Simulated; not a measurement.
## Run report: GaNH$_{6}$SO$_{2}$, molecular dynamics (part 1 of 3)

System: GaNH$_{6}$SO$_{2}$.
Method: RKS PBE-D4/def2-SVP.

It belongs to a series of runs on one base structure; here: dynamics from the highest image of the converged band.

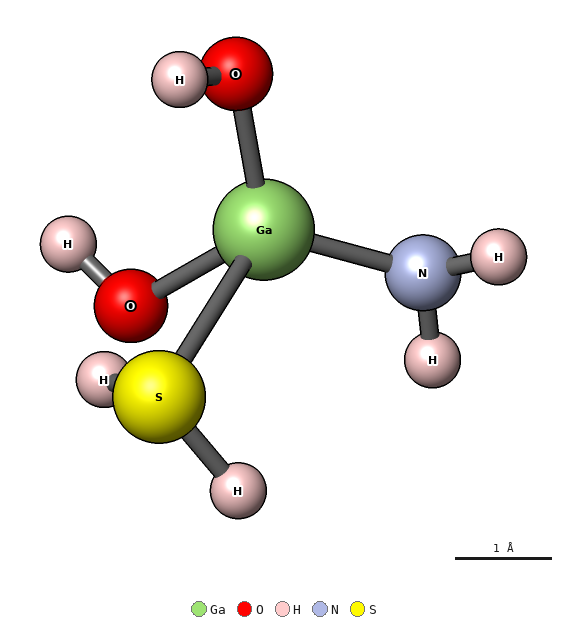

**Figure 1.** The starting structure (ball-and-stick view, seen at a tilt). Sticks mark near contacts.

**Input**
```yaml
crystal:
  periodic: [false, false, false]
  atoms:
    - { symbol: Ga, position_ang: [0.033885, 0.03399, 0.04624] }
    - { symbol: O, position_ang: [0.086847, -0.392561, 1.878936] }
    - { symbol: H, position_ang: [-0.60183, -1.032957, 2.140173] }
    - { symbol: "N", position_ang: [1.647373, -0.187615, -0.794112] }
    - { symbol: H, position_ang: [2.489853, -0.067651, -0.225512] }
    - { symbol: H, position_ang: [1.772703, 0.266922, -1.702435] }
    - { symbol: O, position_ang: [-1.509815, -0.250563, -0.857038] }
    - { symbol: H, position_ang: [-2.181678, 0.415736, -0.626891] }
    - { symbol: S, position_ang: [-0.305712, 2.430021, 1.267217] }
    - { symbol: H, position_ang: [1.043074, 2.613177, 1.30842] }
    - { symbol: H, position_ang: [-0.2193, 1.219699, 2.042902] }
basis:
  gaussian: { orbitals: def2-SVP }
hamiltonian:
  xc: pbe
  dispersion: d4
md:
  timestep: 0.5
  n_steps: 200
  ensemble: nve
  temperature: 100.0
  initial_velocities: maxwell_boltzmann
  seed: 5706
```

Run on 4 threads of AMD EPYC (Zen 5), 32 GiB of memory available, shared host.

Run as:
```bash
dft run input.yaml --threads 4 --pin off --max-ram 5120MiB --backend cpu --events-out ev --progress --plain --runs-dir out
```

**Log**
```
Engine: dft, x86_64-unknown-linux-gnu
Functional definition: PBE
  parameter kappa = 0.804
  parameter beta = 0.06672455060314922
  exchange = pbe_x(kappa = kappa, mu = beta*pi^2/3)
  correlation = pbe_c(beta = beta)
1366 factors; their error is unknown
mean field evaluation 1: about -68844.2704 eV, gradient 1.0e2 eV
mean field evaluation 2: about -68675.3833 eV, gradient 2.5e2 eV
mean field evaluation 4: about -68862.9579 eV, gradient 2.3e1 eV
mean field evaluation 8: about -68864.1310 eV, gradient 4.0e-1 eV
mean field evaluation 16: about -68864.0689 eV, gradient 1.6e-3 eV
mean field -68864.06888570 eV, -2530.7078538070 hartree, gradient 3.5e-5 eV, S^2 0.000000; 0 other end points of the search recorded, 0 dependent functions left out
the calculation of the forces begins
reference -68864.06892715 eV, -2530.7078553304 hartree; 38, 38 occupied and 84, 84 virtual orbitals, 1366 factors
md step     0: t =     0.00 fs  T =   100.0 K  F+E_penalty+E_count = -68864.32088369 eV  E_kin = 0.116334 eV  conserved = -68864.20454970 eV  (30 SCF iters)
these checks for a lower state are left out or cut short: starts, cluster_reference, orbital_swaps, neighbouring_geometries, increment
1366 factors; their error is unknown
mean field -68864.06502563 eV, -2530.7077119523 hartree, gradient 1.6e-5 eV, S^2 0.000000; 0 other end points of the search recorded, 0 dependent functions left out
the calculation of the forces begins
reference -68864.06506703 eV, -2530.7077134737 hartree; 38, 38 occupied and 84, 84 virtual orbitals, 1366 factors
md step     1: t =     0.50 fs  T =    96.8 K  F+E_penalty+E_count = -68864.31711757 eV  E_kin = 0.112649 eV  conserved = -68864.20446852 eV  (30 SCF iters)
[... from here on the SCF iterations and repeated set-up lines of each step are left out, up to the last step ...]
md step     2: t =     1.00 fs  T =    88.5 K  F+E_penalty+E_count = -68864.30716055 eV  E_kin = 0.102920 eV  conserved = -68864.20424051 eV  (30 SCF iters)
md step     3: t =     1.50 fs  T =    77.9 K  F+E_penalty+E_count = -68864.29459503 eV  E_kin = 0.090637 eV  conserved = -68864.20395838 eV  (31 SCF iters)
md step     4: t =     2.00 fs  T =    68.8 K  F+E_penalty+E_count = -68864.28382959 eV  E_kin = 0.080091 eV  conserved = -68864.20373889 eV  (32 SCF iters)
md step     5: t =     2.50 fs  T =    64.1 K  F+E_penalty+E_count = -68864.27829380 eV  E_kin = 0.074624 eV  conserved = -68864.20366964 eV  (31 SCF iters)
md step     6: t =     3.00 fs  T =    64.7 K  F+E_penalty+E_count = -68864.27907694 eV  E_kin = 0.075306 eV  conserved = -68864.20377108 eV  (31 SCF iters)
md step     7: t =     3.50 fs  T =    69.3 K  F+E_penalty+E_count = -68864.28460765 eV  E_kin = 0.080617 eV  conserved = -68864.20399039 eV  (31 SCF iters)
md step     8: t =     4.00 fs  T =    75.0 K  F+E_penalty+E_count = -68864.29146885 eV  E_kin = 0.087239 eV  conserved = -68864.20423015 eV  (30 SCF iters)
md step     9: t =     4.50 fs  T =    78.7 K  F+E_penalty+E_count = -68864.29591093 eV  E_kin = 0.091518 eV  conserved = -68864.20439287 eV  (31 SCF iters)
md step    10: t =     5.00 fs  T =    78.2 K  F+E_penalty+E_count = -68864.29537902 eV  E_kin = 0.090961 eV  conserved = -68864.20441806 eV  (31 SCF iters)
md step    11: t =     5.50 fs  T =    73.2 K  F+E_penalty+E_count = -68864.28946424 eV  E_kin = 0.085162 eV  conserved = -68864.20430206 eV  (31 SCF iters)
md step    12: t =     6.00 fs  T =    65.2 K  F+E_penalty+E_count = -68864.27995715 eV  E_kin = 0.075858 eV  conserved = -68864.20409915 eV  (32 SCF iters)
md step    13: t =     6.50 fs  T =    56.8 K  F+E_penalty+E_count = -68864.26999326 eV  E_kin = 0.066092 eV  conserved = -68864.20390157 eV  (32 SCF iters)
md step    14: t =     7.00 fs  T =    50.6 K  F+E_penalty+E_count = -68864.26261495 eV  E_kin = 0.058814 eV  conserved = -68864.20380045 eV  (32 SCF iters)
md step    15: t =     7.50 fs  T =    47.7 K  F+E_penalty+E_count = -68864.25937206 eV  E_kin = 0.055533 eV  conserved = -68864.20383912 eV  (32 SCF iters)
md step    16: t =     8.00 fs  T =    47.9 K  F+E_penalty+E_count = -68864.25966381 eV  E_kin = 0.055675 eV  conserved = -68864.20398838 eV  (32 SCF iters)
md step    17: t =     8.50 fs  T =    49.0 K  F+E_penalty+E_count = -68864.26118933 eV  E_kin = 0.057027 eV  conserved = -68864.20416220 eV  (32 SCF iters)
md step    18: t =     9.00 fs  T =    49.0 K  F+E_penalty+E_count = -68864.26126684 eV  E_kin = 0.057002 eV  conserved = -68864.20426518 eV  (31 SCF iters)
md step    19: t =     9.50 fs  T =    46.5 K  F+E_penalty+E_count = -68864.25830037 eV  E_kin = 0.054058 eV  conserved = -68864.20424241 eV  (31 SCF iters)
md step    20: t =    10.00 fs  T =    41.7 K  F+E_penalty+E_count = -68864.25262997 eV  E_kin = 0.048524 eV  conserved = -68864.20410550 eV  (32 SCF iters)
md step    21: t =    10.50 fs  T =    36.5 K  F+E_penalty+E_count = -68864.24635711 eV  E_kin = 0.042432 eV  conserved = -68864.20392532 eV  (32 SCF iters)
md step    22: t =    11.00 fs  T =    33.1 K  F+E_penalty+E_count = -68864.24225434 eV  E_kin = 0.038458 eV  conserved = -68864.20379619 eV  (32 SCF iters)
md step    23: t =    11.50 fs  T =    33.1 K  F+E_penalty+E_count = -68864.24231272 eV  E_kin = 0.038525 eV  conserved = -68864.20378785 eV  (32 SCF iters)
md step    24: t =    12.00 fs  T =    36.8 K  F+E_penalty+E_count = -68864.24666601 eV  E_kin = 0.042756 eV  conserved = -68864.20390968 eV  (32 SCF iters)
md step    25: t =    12.50 fs  T =    42.4 K  F+E_penalty+E_count = -68864.25343956 eV  E_kin = 0.049332 eV  conserved = -68864.20410751 eV  (32 SCF iters)
md step    26: t =    13.00 fs  T =    47.5 K  F+E_penalty+E_count = -68864.25957718 eV  E_kin = 0.055284 eV  conserved = -68864.20429331 eV  (32 SCF iters)
md step    27: t =    13.50 fs  T =    49.7 K  F+E_penalty+E_count = -68864.26220118 eV  E_kin = 0.057814 eV  conserved = -68864.20438724 eV  (32 SCF iters)
md step    28: t =    14.00 fs  T =    47.7 K  F+E_penalty+E_count = -68864.25986202 eV  E_kin = 0.055513 eV  conserved = -68864.20434902 eV  (32 SCF iters)
md step    29: t =    14.50 fs  T =    42.1 K  F+E_penalty+E_count = -68864.25318058 eV  E_kin = 0.048992 eV  conserved = -68864.20418855 eV  (31 SCF iters)
md step    30: t =    15.00 fs  T =    35.0 K  F+E_penalty+E_count = -68864.24469105 eV  E_kin = 0.040729 eV  conserved = -68864.20396230 eV  (31 SCF iters)
md step    31: t =    15.50 fs  T =    29.4 K  F+E_penalty+E_count = -68864.23794924 eV  E_kin = 0.034193 eV  conserved = -68864.20375601 eV  (33 SCF iters)
md step    32: t =    16.00 fs  T =    28.0 K  F+E_penalty+E_count = -68864.23617982 eV  E_kin = 0.032523 eV  conserved = -68864.20365676 eV  (25 SCF iters)
md step    33: t =    16.50 fs  T =    32.0 K  F+E_penalty+E_count = -68864.24092042 eV  E_kin = 0.037205 eV  conserved = -68864.20371564 eV  (32 SCF iters)
md step    34: t =    17.00 fs  T =    40.7 K  F+E_penalty+E_count = -68864.25124250 eV  E_kin = 0.047325 eV  conserved = -68864.20391758 eV  (32 SCF iters)
md step    35: t =    17.50 fs  T =    51.4 K  F+E_penalty+E_count = -68864.26399770 eV  E_kin = 0.059817 eV  conserved = -68864.20418100 eV  (33 SCF iters)
md step    36: t =    18.00 fs  T =    60.8 K  F+E_penalty+E_count = -68864.27508109 eV  E_kin = 0.070687 eV  conserved = -68864.20439403 eV  (32 SCF iters)
md step    37: t =    18.50 fs  T =    65.9 K  F+E_penalty+E_count = -68864.28115415 eV  E_kin = 0.076685 eV  conserved = -68864.20446943 eV  (32 SCF iters)
md step    38: t =    19.00 fs  T =    65.9 K  F+E_penalty+E_count = -68864.28100244 eV  E_kin = 0.076619 eV  conserved = -68864.20438335 eV  (31 SCF iters)
md step    39: t =    19.50 fs  T =    61.7 K  F+E_penalty+E_count = -68864.27591258 eV  E_kin = 0.071729 eV  conserved = -68864.20418340 eV  (31 SCF iters)
md step    40: t =    20.00 fs  T =    55.9 K  F+E_penalty+E_count = -68864.26894963 eV  E_kin = 0.064988 eV  conserved = -68864.20396162 eV  (32 SCF iters)
md step    41: t =    20.50 fs  T =    51.3 K  F+E_penalty+E_count = -68864.26353972 eV  E_kin = 0.059730 eV  conserved = -68864.20381002 eV  (32 SCF iters)
md step    42: t =    21.00 fs  T =    50.1 K  F+E_penalty+E_count = -68864.26204418 eV  E_kin = 0.058264 eV  conserved = -68864.20377971 eV  (32 SCF iters)
md step    43: t =    21.50 fs  T =    52.5 K  F+E_penalty+E_count = -68864.26495408 eV  E_kin = 0.061090 eV  conserved = -68864.20386418 eV  (32 SCF iters)
md step    44: t =    22.00 fs  T =    57.6 K  F+E_penalty+E_count = -68864.27097080 eV  E_kin = 0.066959 eV  conserved = -68864.20401216 eV  (32 SCF iters)
md step    45: t =    22.50 fs  T =    63.3 K  F+E_penalty+E_count = -68864.27778784 eV  E_kin = 0.073630 eV  conserved = -68864.20415796 eV  (33 SCF iters)
md step    46: t =    23.00 fs  T =    67.8 K  F+E_penalty+E_count = -68864.28311672 eV  E_kin = 0.078867 eV  conserved = -68864.20424923 eV  (33 SCF iters)
md step    47: t =    23.50 fs  T =    69.9 K  F+E_penalty+E_count = -68864.28552181 eV  E_kin = 0.081261 eV  conserved = -68864.20426100 eV  (33 SCF iters)
md step    48: t =    24.00 fs  T =    69.3 K  F+E_penalty+E_count = -68864.28482782 eV  E_kin = 0.080630 eV  conserved = -68864.20419779 eV  (30 SCF iters)
md step    49: t =    24.50 fs  T =    67.0 K  F+E_penalty+E_count = -68864.28204734 eV  E_kin = 0.077956 eV  conserved = -68864.20409117 eV  (31 SCF iters)
md step    50: t =    25.00 fs  T =    64.4 K  F+E_penalty+E_count = -68864.27887125 eV  E_kin = 0.074879 eV  conserved = -68864.20399207 eV  (31 SCF iters)
md step    51: t =    25.50 fs  T =    62.7 K  F+E_penalty+E_count = -68864.27686250 eV  E_kin = 0.072910 eV  conserved = -68864.20395231 eV  (30 SCF iters)
md step    52: t =    26.00 fs  T =    62.5 K  F+E_penalty+E_count = -68864.27665642 eV  E_kin = 0.072660 eV  conserved = -68864.20399665 eV  (31 SCF iters)
md step    53: t =    26.50 fs  T =    63.2 K  F+E_penalty+E_count = -68864.27759270 eV  E_kin = 0.073490 eV  conserved = -68864.20410264 eV  (31 SCF iters)
md step    54: t =    27.00 fs  T =    63.5 K  F+E_penalty+E_count = -68864.27806950 eV  E_kin = 0.073861 eV  conserved = -68864.20420830 eV  (31 SCF iters)
md step    55: t =    27.50 fs  T =    62.1 K  F+E_penalty+E_count = -68864.27649140 eV  E_kin = 0.072244 eV  conserved = -68864.20424752 eV  (31 SCF iters)
md step    56: t =    28.00 fs  T =    58.5 K  F+E_penalty+E_count = -68864.27227358 eV  E_kin = 0.068083 eV  conserved = -68864.20419044 eV  (31 SCF iters)
md step    57: t =    28.50 fs  T =    53.5 K  F+E_penalty+E_count = -68864.26630110 eV  E_kin = 0.062240 eV  conserved = -68864.20406071 eV  (32 SCF iters)
md step    58: t =    29.00 fs  T =    48.7 K  F+E_penalty+E_count = -68864.26057574 eV  E_kin = 0.056655 eV  conserved = -68864.20392103 eV  (31 SCF iters)
md step    59: t =    29.50 fs  T =    45.9 K  F+E_penalty+E_count = -68864.25725300 eV  E_kin = 0.053412 eV  conserved = -68864.20384091 eV  (31 SCF iters)
md step    60: t =    30.00 fs  T =    46.2 K  F+E_penalty+E_count = -68864.25757341 eV  E_kin = 0.053713 eV  conserved = -68864.20386005 eV  (31 SCF iters)
md step    61: t =    30.50 fs  T =    49.2 K  F+E_penalty+E_count = -68864.26122916 eV  E_kin = 0.057257 eV  conserved = -68864.20397252 eV  (32 SCF iters)
md step    62: t =    31.00 fs  T =    53.6 K  F+E_penalty+E_count = -68864.26644880 eV  E_kin = 0.062318 eV  conserved = -68864.20413107 eV  (32 SCF iters)
md step    63: t =    31.50 fs  T =    57.1 K  F+E_penalty+E_count = -68864.27072774 eV  E_kin = 0.066456 eV  conserved = -68864.20427125 eV  (32 SCF iters)
md step    64: t =    32.00 fs  T =    58.0 K  F+E_penalty+E_count = -68864.27183255 eV  E_kin = 0.067492 eV  conserved = -68864.20434028 eV  (31 SCF iters)
md step    65: t =    32.50 fs  T =    55.3 K  F+E_penalty+E_count = -68864.26864183 eV  E_kin = 0.064328 eV  conserved = -68864.20431383 eV  (31 SCF iters)
md step    66: t =    33.00 fs  T =    49.3 K  F+E_penalty+E_count = -68864.26154785 eV  E_kin = 0.057349 eV  conserved = -68864.20419920 eV  (30 SCF iters)
md step    67: t =    33.50 fs  T =    41.5 K  F+E_penalty+E_count = -68864.25235162 eV  E_kin = 0.048321 eV  conserved = -68864.20403030 eV  (32 SCF iters)
md step    68: t =    34.00 fs  T =    34.3 K  F+E_penalty+E_count = -68864.24371422 eV  E_kin = 0.039852 eV  conserved = -68864.20386176 eV  (32 SCF iters)
md step    69: t =    34.50 fs  T =    29.7 K  F+E_penalty+E_count = -68864.23828323 eV  E_kin = 0.034528 eV  conserved = -68864.20375539 eV  (31 SCF iters)
md step    70: t =    35.00 fs  T =    29.2 K  F+E_penalty+E_count = -68864.23771973 eV  E_kin = 0.033962 eV  conserved = -68864.20375740 eV  (32 SCF iters)
md step    71: t =    35.50 fs  T =    32.8 K  F+E_penalty+E_count = -68864.24198977 eV  E_kin = 0.038117 eV  conserved = -68864.20387270 eV  (32 SCF iters)
md step    72: t =    36.00 fs  T =    38.9 K  F+E_penalty+E_count = -68864.24930232 eV  E_kin = 0.045246 eV  conserved = -68864.20405601 eV  (32 SCF iters)
md step    73: t =    36.50 fs  T =    45.2 K  F+E_penalty+E_count = -68864.25681454 eV  E_kin = 0.052583 eV  conserved = -68864.20423143 eV  (32 SCF iters)
md step    74: t =    37.00 fs  T =    49.4 K  F+E_penalty+E_count = -68864.26180120 eV  E_kin = 0.057471 eV  conserved = -68864.20433046 eV  (32 SCF iters)
md step    75: t =    37.50 fs  T =    50.2 K  F+E_penalty+E_count = -68864.26271651 eV  E_kin = 0.058394 eV  conserved = -68864.20432290 eV  (31 SCF iters)
md step    76: t =    38.00 fs  T =    47.7 K  F+E_penalty+E_count = -68864.25967267 eV  E_kin = 0.055448 eV  conserved = -68864.20422456 eV  (30 SCF iters)
md step    77: t =    38.50 fs  T =    43.1 K  F+E_penalty+E_count = -68864.25420412 eV  E_kin = 0.050120 eV  conserved = -68864.20408384 eV  (31 SCF iters)
md step    78: t =    39.00 fs  T =    38.3 K  F+E_penalty+E_count = -68864.24851866 eV  E_kin = 0.044561 eV  conserved = -68864.20395770 eV  (31 SCF iters)
md step    79: t =    39.50 fs  T =    35.0 K  F+E_penalty+E_count = -68864.24460657 eV  E_kin = 0.040718 eV  conserved = -68864.20388873 eV  (31 SCF iters)
md step    80: t =    40.00 fs  T =    34.1 K  F+E_penalty+E_count = -68864.24357000 eV  E_kin = 0.039679 eV  conserved = -68864.20389066 eV  (32 SCF iters)
md step    81: t =    40.50 fs  T =    35.6 K  F+E_penalty+E_count = -68864.24539467 eV  E_kin = 0.041445 eV  conserved = -68864.20394949 eV  (32 SCF iters)
md step    82: t =    41.00 fs  T =    38.8 K  F+E_penalty+E_count = -68864.24916262 eV  E_kin = 0.045128 eV  conserved = -68864.20403472 eV  (31 SCF iters)
md step    83: t =    41.50 fs  T =    42.5 K  F+E_penalty+E_count = -68864.25353093 eV  E_kin = 0.049417 eV  conserved = -68864.20411354 eV  (31 SCF iters)
md step    84: t =    42.00 fs  T =    45.6 K  F+E_penalty+E_count = -68864.25725613 eV  E_kin = 0.053096 eV  conserved = -68864.20416012 eV  (31 SCF iters)
md step    85: t =    42.50 fs  T =    47.7 K  F+E_penalty+E_count = -68864.25960821 eV  E_kin = 0.055447 eV  conserved = -68864.20416072 eV  (31 SCF iters)
md step    86: t =    43.00 fs  T =    48.5 K  F+E_penalty+E_count = -68864.26057993 eV  E_kin = 0.056461 eV  conserved = -68864.20411888 eV  (31 SCF iters)
md step    87: t =    43.50 fs  T =    48.8 K  F+E_penalty+E_count = -68864.26081278 eV  E_kin = 0.056754 eV  conserved = -68864.20405895 eV  (31 SCF iters)
md step    88: t =    44.00 fs  T =    49.2 K  F+E_penalty+E_count = -68864.26121097 eV  E_kin = 0.057193 eV  conserved = -68864.20401786 eV  (30 SCF iters)
```

Timing: the PBE-D4/def2-SVP dynamics run behind this (11 atoms in its input) took 1.8 min on 4 threads of AMD EPYC 9R45 (Zen 5). The machine was shared, so the time is rough. The program was a development build.
